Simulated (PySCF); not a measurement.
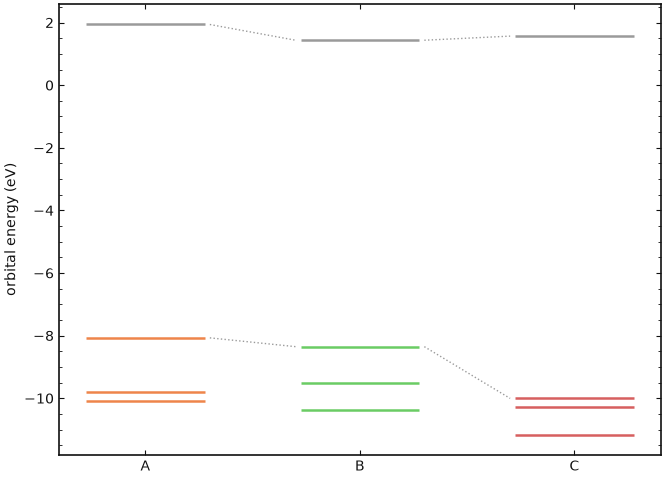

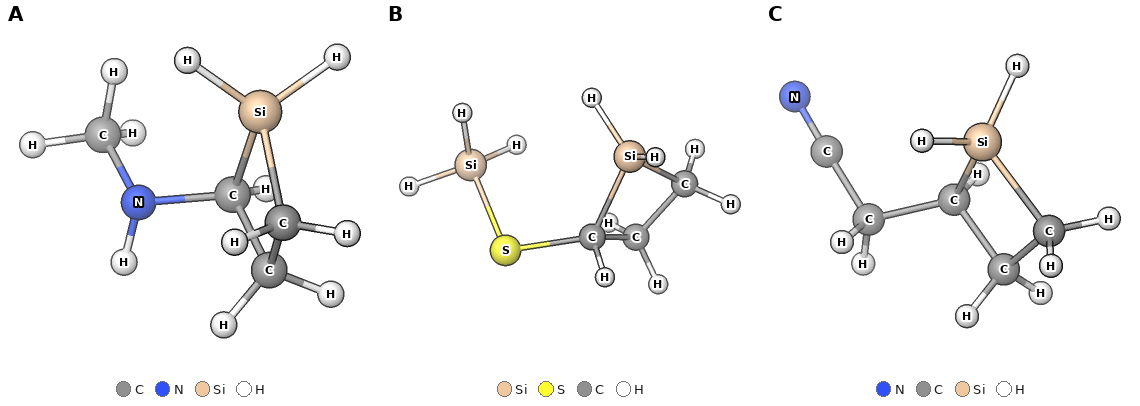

Related molecules: A is C₄H₁₁NSi, SMILES CN[C@@H]1CC[SiH2]1; B is C₃H₁₀SSi₂, SMILES [SiH3]S[C@H]1CC[SiH2]1; C is C₅H₉NSi, SMILES N#CC[C@@H]1CC[SiH2]1. Frontier orbital energies, ωB97X-D/def2-SVPD, PySCF, at a GFN2-xTB geometry (no frequency check); drawn are at most three filled levels and, in grey, the LUMO with any level within 0.03 eV of it; dotted lines join the HOMOs and the LUMOs.

**What does the change do to the frontier levels?**

From A to B the HOMO falls by 0.28 eV and the LUMO falls by 0.50 eV, so the separation goes from 10.01 to 9.79 eV. From A to C the HOMO falls by 1.93 eV and the LUMO falls by 0.37 eV, so the separation goes from 10.01 to 11.57 eV.

Caveats, for all or some of the runs: empty levels above zero depend strongly on the basis; one conformer of a flexible molecule; the tight-binding geometry is rougher than a DFT one and adds to the error.

Timing: 3 timed runs behind this (TDDFT wB97X-D/def2-SVPD; inputs of 16 to 17 atoms) took 73 to 97 s of wall time each, on one thread of Arm Neoverse N1. The hosts were shared with other jobs, which can slow a run.
